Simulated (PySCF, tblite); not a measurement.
**C5H9B2O radical: geometry, infrared bands and EPR parameters**

Aim: predict the infrared bands and EPR parameters of C5H9B2O radical (`BOB[C@@]([CH2])(C)C#C`).

Computed with tblite 0.8.0 and PySCF 2.14.0, with density-fitted response routines of our own, on a single molecule in the gas phase. Atoms are numbered from 0 throughout.

**1. The molecule as given**

17 atoms, charge 0, multiplicity 2; geometry from: force field or distance geometry start.

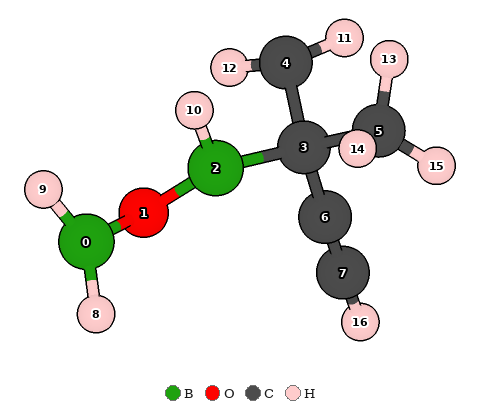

As it starts; boron green, oxygen red, carbon dark grey, hydrogen pink, atoms numbered; sticks join atoms by distance.

**2. Geometry optimisation with GFN2-xTB**

The job: settings as JSON, then the geometry in Å.

```
{"job": {"kind": "relax", "xc": "GFN2-xTB", "basis": "xTB"}, "charge": 0, "multiplicity": 2}
B      3.098700    -0.678300     0.357900
O      1.665400    -0.924600     0.664900
B      0.942900     0.234000     0.182200
C     -0.644400     0.237100    -0.030300
C     -1.213800     0.570800     1.348500
C     -1.101500     1.323200    -0.973200
C     -1.117700    -1.085700    -0.483500
C     -1.516500    -2.149900    -0.844100
H      3.513700    -1.158400    -0.647200
H      3.668800     0.078000     1.035400
H      1.344400     1.274100     0.619900
H     -2.314500     0.690800     1.316200
H     -0.892300    -0.151400     2.124600
H     -1.536700     2.136600    -0.345400
H     -0.199600     1.762000    -1.451700
H     -1.802600     0.956900    -1.714100
H     -1.901200    -3.103100    -1.170100
```

The run is started by

```console
$ OMP_NUM_THREADS=1 python probes_run.py task.json out
```

The driver reads the jobs from task.json and runs them one after another.

What it wrote:

```text
step      E/eV     max force
  0    -589.96608    4.054
  1    -590.50449    3.575
  2    -590.31214    8.777
  3    -590.98134    1.142
  4    -591.06301    0.686
  5    -591.17539    0.589
  6    -591.20036    0.546
  7    -591.27444    0.666
  8    -591.30476    0.553
  9    -591.34449    0.476
 10    -591.37678    0.470
 11    -591.41137    0.464
 12    -591.43946    0.462
 13    -591.47178    0.580
 14    -591.50437    0.455
 15    -591.52992    0.413
 16    -591.55621    0.398
 17    -591.57995    0.438
 18    -591.59548    0.458
 19    -591.60766    0.303
 20    -591.62028    0.260
 21    -591.64246    0.428
 22    -591.66529    0.495
 23    -591.69243    0.428
 24    -591.71502    0.531
 25    -591.74512    0.814
 26    -591.77944    0.750
 27    -591.84718    0.513
 28    -591.89716    0.531
 29    -591.92940    0.468
 30    -591.97011    0.660
 31    -592.00619    0.451
 32    -592.03164    0.397
 33    -592.05163    0.285
 34    -592.05488    0.604
 35    -592.07410    0.358
 36    -592.08326    0.210
 37    -592.09889    0.217
 38    -592.10640    0.217
 39    -592.11904    0.219
 40    -592.13497    0.275
 41    -592.15437    0.291
 42    -592.17394    0.307
 43    -592.20160    0.554
 44    -592.24469    0.596
 45    -592.30106    1.179
 46    -592.35577    2.927
 47    -592.50281    1.488
 48    -592.48246    1.979
 49    -592.64259    1.615
 50    -592.68766    0.798
 51    -592.72932    1.188
 52    -592.77286    0.586
 53    -592.79348    0.416
 54    -592.81399    0.301
 55    -592.82205    0.402
 56    -592.83234    0.358
 57    -592.84549    0.344
 58    -592.85812    0.484
 59    -592.87959    0.675
 60    -592.89385    0.726
 61    -592.91397    0.592
 62    -592.93909    0.380
 63    -592.99190    0.503
 64    -593.01169    0.456
 65    -593.03423    0.375
 66    -593.05406    0.389
 67    -593.06706    0.344
 68    -593.07761    0.238
 69    -593.08401    0.206
 70    -593.09083    0.254
 71    -593.09889    0.272
 72    -593.10659    0.471
 73    -593.11348    0.387
 74    -593.12050    0.300
 75    -593.12713    0.218
 76    -593.13202    0.195
 77    -593.13587    0.148
 78    -593.13891    0.127
 79    -593.14138    0.130
 80    -593.14339    0.124
 81    -593.14487    0.091
 82    -593.14592    0.093
 83    -593.14664    0.075
 84    -593.14720    0.063
 85    -593.14776    0.061
 86    -593.14831    0.060
 87    -593.14879    0.056
 88    -593.14923    0.048
 89    -593.14970    0.061
 90    -593.15025    0.086
 91    -593.15079    0.078
 92    -593.15120    0.045
 93    -593.15150    0.046
 94    -593.15179    0.048
 95    -593.15206    0.057
 96    -593.15227    0.042
 97    -593.15244    0.042
 98    -593.15259    0.044
 99    -593.15275    0.036
100    -593.15290    0.038
101    -593.15305    0.029
102    -593.15320    0.030
103    -593.15336    0.031
104    -593.15353    0.037
105    -593.15374    0.038
106    -593.15397    0.036
107    -593.15416    0.030
108    -593.15427    0.021
109    -593.15433    0.016
110    -593.15439    0.022
111    -593.15448    0.028
112    -593.15459    0.031
113    -593.15469    0.028
114    -593.15476    0.021
115    -593.15482    0.022
116    -593.15493    0.028
117    -593.15511    0.041
118    -593.15535    0.054
119    -593.15562    0.067
120    -593.15593    0.067
121    -593.15638    0.054
122    -593.15715    0.078
123    -593.15820    0.080
124    -593.15898    0.057
125    -593.15948    0.052
126    -593.15980    0.037
127    -593.16008    0.045
128    -593.16037    0.041
129    -593.16058    0.027
130    -593.16070    0.029
131    -593.16077    0.021
132    -593.16085    0.021
133    -593.16097    0.029
134    -593.16115    0.050
135    -593.16133    0.030
136    -593.16147    0.029
137    -593.16158    0.026
138    -593.16171    0.038
139    -593.16189    0.049
140    -593.16214    0.039
141    -593.16238    0.036
142    -593.16255    0.033
143    -593.16268    0.043
144    -593.16279    0.036
145    -593.16291    0.018
146    -593.16301    0.022
147    -593.16308    0.034
148    -593.16315    0.020
149    -593.16321    0.016
150    -593.16327    0.016
151    -593.16331    0.015
152    -593.16334    0.014
153    -593.16335    0.007
```

Step by step: (not every step is listed) (the energy doesn't fall at every step)

| step | energy from step 0 (eV) | largest force (eV/Å) |
| --- | --- | --- |
| 0 | 0.0000 | 4.0543 |
| 1 | -0.5384 | 3.5754 |
| 2 | -0.3461 | 8.7768 |
| 3 | -1.0153 | 1.1417 |
| 4 | -1.0969 | 0.6864 |
| 5 | -1.2093 | 0.5887 |
| 6 | -1.2343 | 0.5464 |
| 7 | -1.3084 | 0.6656 |
| 8 | -1.3387 | 0.5530 |
| 22 | -1.6992 | 0.4950 |
| 36 | -2.1172 | 0.2104 |
| 50 | -2.7216 | 0.7976 |
| 64 | -3.0456 | 0.4558 |
| 78 | -3.1728 | 0.1271 |
| 92 | -3.1851 | 0.0449 |
| 106 | -3.1879 | 0.0362 |
| 120 | -3.1898 | 0.0668 |
| 134 | -3.1951 | 0.0502 |
| 148 | -3.1971 | 0.0195 |
| 149 | -3.1971 | 0.0163 |
| 150 | -3.1972 | 0.0162 |
| 151 | -3.1972 | 0.0150 |
| 152 | -3.1973 | 0.0143 |
| 153 | -3.1973 | 0.0066 |

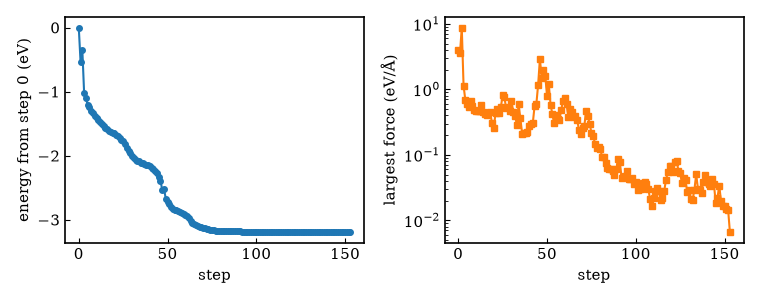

Energy and force, step by step.

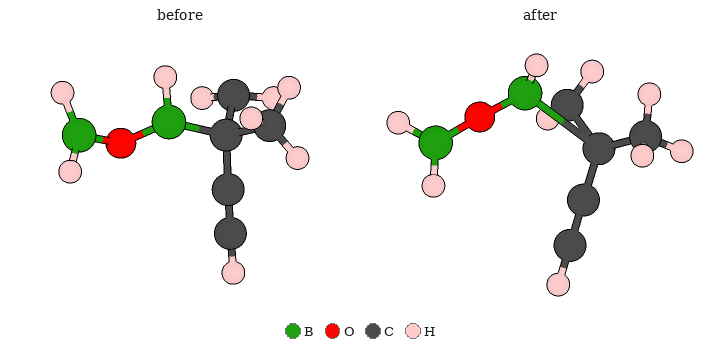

The geometry before (left) and after (right).

Close pairs (by a distance rule), those that changed most:

| bond | before (Å) | after (Å) | change (Å) |
| --- | --- | --- | --- |
| B2–C4 | 2.475 | 1.617 | -0.858 |
| B2–C3 | 1.601 | 2.414 | +0.813 |
| B0–O1 | 1.486 | 1.297 | -0.189 |
| O1–B2 | 1.448 | 1.298 | -0.150 |
| C3–C6 | 1.476 | 1.371 | -0.105 |
| C3–C4 | 1.529 | 1.488 | -0.041 |
| C7–H16 | 1.078 | 1.048 | -0.030 |
| C5–H13 | 1.116 | 1.087 | -0.029 |

The final coordinates are the input of the step that follows.

**3. Vibrational analysis with GFN2-xTB**

The job: settings as JSON, then the geometry in Å.

```
{"job": {"kind": "ir", "xc": "GFN2-xTB", "basis": "xTB"}, "charge": 0, "multiplicity": 2}
B      2.777915    -1.011365     0.762970
O      1.915410    -0.042186     0.762913
B      0.996827     0.874945     0.758220
C     -1.093666     0.191572    -0.237623
C     -0.530722     0.477374     1.109925
C     -1.674685     1.292910    -1.062080
C     -1.006335    -1.074058    -0.758541
C     -0.949841    -2.205220    -1.197017
H      2.896707    -1.683795    -0.198882
H      3.440831    -1.197092     1.722091
H      1.263286     1.973290     0.419525
H     -1.077996     1.289130     1.588131
H     -0.575706    -0.411760     1.739200
H     -1.548412     2.250980    -0.564240
H     -1.204641     1.340832    -2.046053
H     -2.742501     1.124839    -1.226206
H     -0.893470    -3.178367    -1.582241
```

What it wrote:

```text
mode    cm-1     km/mol
  1     -72.5      0.71
  2      39.4      0.11
  3      53.1      0.14
  4     123.1      3.53
  5     134.3      0.30
  6     163.5      0.42
  7     207.4      1.89
  8     236.4      5.47
  9     339.1      1.03
 10     358.7     26.31
 11     403.1      0.65
 12     427.6      6.61
 13     474.6      3.18
 14     511.2      5.79
 15     657.9     14.74
 16     739.7     34.26
 17     791.7     12.83
 18     797.8     14.44
 19     876.0    108.12
 20     916.8     30.73
 21     948.2     47.38
 22     988.7      4.71
 23    1001.2      3.04
 24    1002.6      1.55
 25    1065.9     31.83
 26    1137.8    144.48
 27    1175.5     51.13
 28    1242.4     27.96
 29    1257.7     24.94
 30    1345.9      8.17
 31    1396.4      2.75
 32    1460.3      3.25
 33    1468.2      3.27
 34    1482.4      3.19
 35    1603.6    284.78
 36    2129.7      6.64
 37    2535.5    245.54
 38    2540.5    130.06
 39    2548.8    132.22
 40    2950.1     28.06
 41    2983.5     25.14
 42    2986.9     40.30
 43    2992.6     36.54
 44    3043.7     29.23
 45    3396.2      3.83
```

The strongest bands and the atoms that carry them (share of the mass-weighted mode):

| cm⁻¹ | km/mol | atoms |
| --- | --- | --- |
| 876 | 108.1 | H9 36 %, H8 35 %, B0 26 % |
| 948 | 47.4 | H8 35 %, H9 35 %, B0 21 % |
| 1138 | 144.5 | H10 23 %, B2 20 %, H9 17 %, H8 16 % |
| 1176 | 51.1 | H12 43 %, H11 32 %, C4 19 % |
| 1604 | 284.8 | O1 58 %, B0 21 %, B2 20 % |
| 2536 | 245.5 | H9 67 %, H10 16 %, H8 11 % |
| 2540 | 130.1 | H10 75 %, H9 17 % |
| 2549 | 132.2 | H8 81 % |

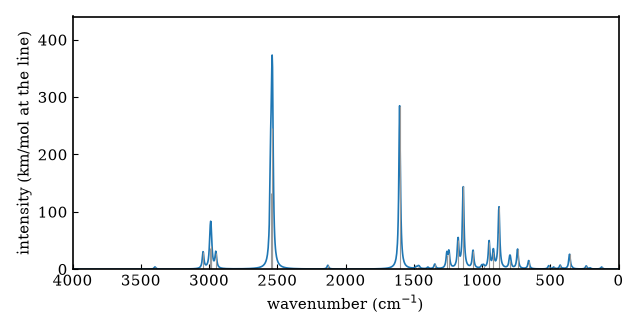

The infrared spectrum from these modes, unscaled. Lines are broadened to a width of 14 cm⁻¹ (Lorentzian).

The optimised geometry no longer has the bonds of the starting formula, so what follows describes that rearranged structure.

**4. g tensor and hyperfine couplings: B3LYP/pcH-1**

Settings changed since step 3:

```diff
@@ -1,2 +1,2 @@
-{"job": {"kind": "ir", "xc": "GFN2-xTB", "basis": "xTB"}, "charge": 0, "multiplicity": 2}
+{"job": {"kind": "epr", "basis": "pcH-1"}, "charge": 0, "multiplicity": 2}
 B      2.777915    -1.011365     0.762970
```

Level: UKS B3LYP, pcH-1 on B C H O, non-relativistic, mean-field spin-orbit, GIAO.

What it wrote:

```text
UKS, coarse grid
  cycle   1  E = -320.75298201  |g| = 5.44e-01
  cycle   2  E = -320.57625915  |g| = 8.85e-01
  cycle   3  E = -320.86478572  |g| = 1.28e-01
  cycle   4  E = -320.87121888  |g| = 3.46e-02
  cycle   5  E = -320.87186241  |g| = 7.96e-03
  cycle   6  E = -320.87188610  |g| = 8.39e-03
  cycle   7  E = -320.87192705  |g| = 2.84e-03
  cycle   8  E = -320.87193724  |g| = 1.25e-03
  cycle   9  E = -320.87193972  |g| = 5.10e-04
UKS, final grid
  cycle   1  E = -320.87188166  |g| = 5.77e-04
  cycle   2  E = -320.87188158  |g| = 8.29e-04
  cycle   3  E = -320.87188194  |g| = 1.81e-04
  cycle   4  E = -320.87188196  |g| = 1.17e-04
  cycle   5  E = -320.87188199  |g| = 7.27e-05
  cycle   6  E = -320.87188199  |g| = 1.70e-05
E = -320.87188199 Eh   <S^2> = 0.7655 (exact 0.7500)
g shifts (ppm)      1          2          3
  rmc          -145       -145       -145
  gc             -5         27         21
  oz_so          93        600       1141
  total         -57        482       1017
hyperfine (MHz)  atom isotope    a_iso     a_fc   dipolar eigenvalues
    0   11B      -0.46      -0.46     -0.69      0.12      0.58
    1   17O      -0.73      -0.73     -4.79      1.87      2.92
    2   11B      53.77      53.77     -5.09     -4.41      9.51
    3   13C      66.66      66.66    -59.37    -59.03    118.41
    4   13C     -20.55     -20.55     -3.83     -1.55      5.39
    5   13C     -26.18     -26.18     -1.56      0.45      1.10
    6   13C     -59.51     -59.51    -18.84     -1.11     19.95
    7   13C      37.93      37.93    -38.05    -28.57     66.62
    8    1H       3.35       3.35     -0.96     -0.43      1.39
    9    1H       2.45       2.45     -0.63     -0.51      1.15
   10    1H      -3.04      -3.04     -2.84     -1.42      4.26
   11    1H      42.40      42.40     -3.36     -2.62      5.98
   12    1H      33.37      33.37     -3.24     -2.05      5.29
   13    1H       3.25       3.25     -3.25     -2.67      5.92
   14    1H      65.31      65.31     -3.59     -2.36      5.94
   15    1H      88.30      88.30     -3.68     -2.67      6.35
   16    1H     -36.08     -36.08    -17.19     -1.12     18.31
```

Run time: 92 s. Hardware: 1 thread of Arm Neoverse V2, shared host; peak memory 1.1 GiB.

Principal g values 2.00226, 2.00280, 2.00334; g(iso) = 2.00280, against 2.00232 for a free electron.

Hyperfine couplings, nucleus by nucleus at this fixed geometry (no averaging over rotations):

| nuclei | isotope | a(iso) (MHz) | a(iso) (G, at g = 2.0023) | largest dipolar term (MHz) |
| --- | --- | --- | --- | --- |
| H15 | 1H | 88.3 | 31.5 | 6.3 |
| C3 | 13C | 66.7 | 23.8 | 118.4 |
| H14 | 1H | 65.3 | 23.3 | 5.9 |
| C6 | 13C | -59.5 | -21.2 | 20.0 |
| B2 | 11B | 53.8 | 19.2 | 9.5 |
| H11 | 1H | 42.4 | 15.1 | 6.0 |
| C7 | 13C | 37.9 | 13.5 | 66.6 |
| H16 | 1H | -36.1 | -12.9 | 18.3 |
| H12 | 1H | 33.4 | 11.9 | 5.3 |
| C5 | 13C | -26.2 | -9.3 | -1.6 |
| C4 | 13C | -20.6 | -7.3 | 5.4 |
| H8 | 1H | 3.3 | 1.2 | 1.4 |
| H13 | 1H | 3.2 | 1.2 | 5.9 |
| H10 | 1H | -3.0 | -1.1 | 4.3 |

Mulliken spin populations:

B0 0.00; O1 0.01; B2 0.07; C3 0.70; C4 -0.05; C5 -0.06; C6 -0.23; C7 0.48; H8 0.00; H9 0.00; H10 0.00; H11 0.02; H12 0.02; H13 0.00; H14 0.03; H15 0.04; H16 -0.02

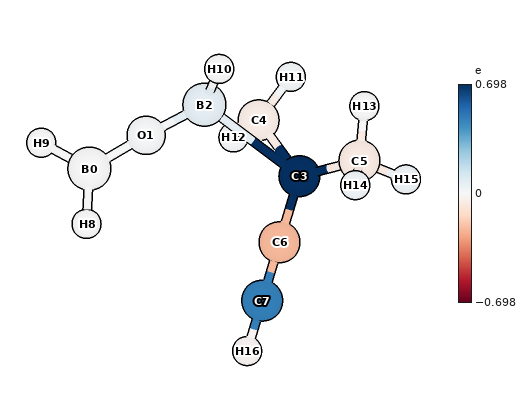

Mulliken spin populations, as colours on the atoms.

Orbitals, density, ELF and potential are computed afterwards from the orbital file.

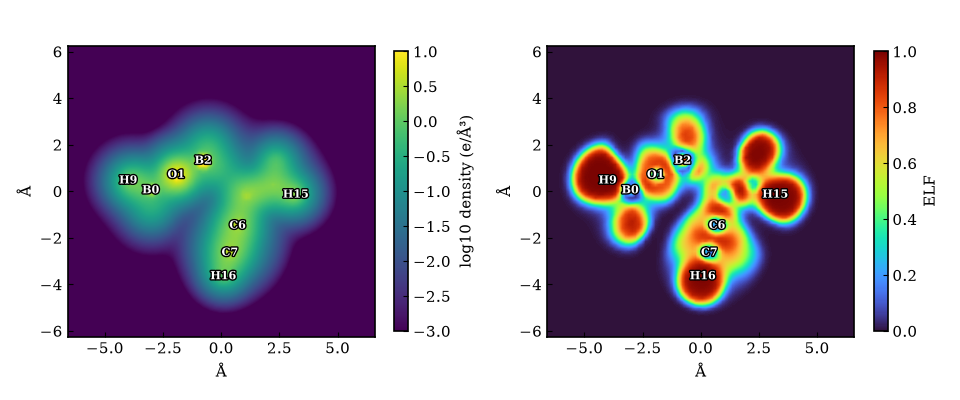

Density (left) and ELF (right) in a plane through or near 8 of the atoms.

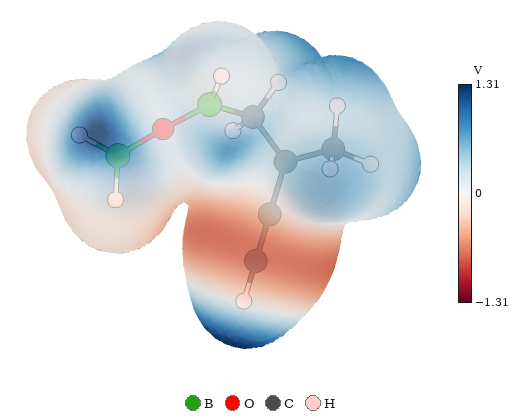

Electrostatic potential on the surface of density 0.002 e/bohr³; red is low, blue high. It runs from -0.74 V near C7 to 1.31 V near H16.

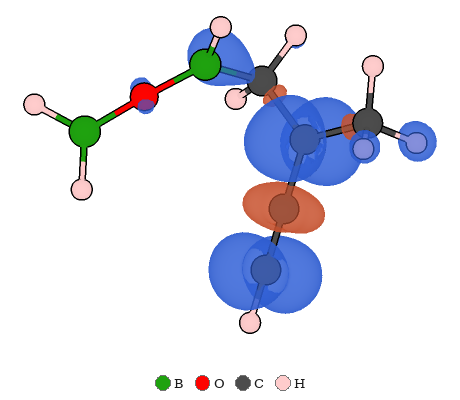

Spin density at ±0.03 e/Å³ (alpha excess blue, beta excess red).

**5. Results**

| quantity | value |
| --- | --- |
| strongest single infrared mode (GFN2-xTB) | 1604 cm⁻¹, 285 km/mol |
| zero-point energy (GFN2-xTB) | 78.5 kcal/mol |
| g(iso) (B3LYP) | 2.00280 |
| ⟨S²⟩ | 0.765 (exact 0.75) |
| largest a(iso) | 1H on H15, 88.3 MHz |
| potential on the surface of density 0.002 e/bohr³, 1st and 99th percentile | -0.74 V and 1.31 V |

**Reading.** Relaxing lowered the energy by 3.197 eV in 153 steps; the close pair that moved most is B2–C4, from 2.475 to 1.617 Å. The frame itself reshapes: B2···C4 goes from 2.47 to 1.62 Å, B2···C3 goes from 1.60 to 2.41 Å. The lowest mode is imaginary (72i cm⁻¹), so the xTB geometry is not a minimum: the zero-point energy counts the real modes alone, and all values at this geometry belong to a saddle point. The strongest single mode, at 1604 cm⁻¹, moves mainly O1. Unscaled tight-binding wavenumbers are off by several per cent, some by more. Its intensities can rank the bands wrongly. The structure rearranged or came apart on optimisation; the results belong to the end geometry, not to the formula as drawn. The largest share of the spin, 0.70 e, sits on C3. The isotropic g lies 0.5 ppt above the free-electron value. The conformer search found further structures of the same energy, which may be mirror or relabelled copies of this one.
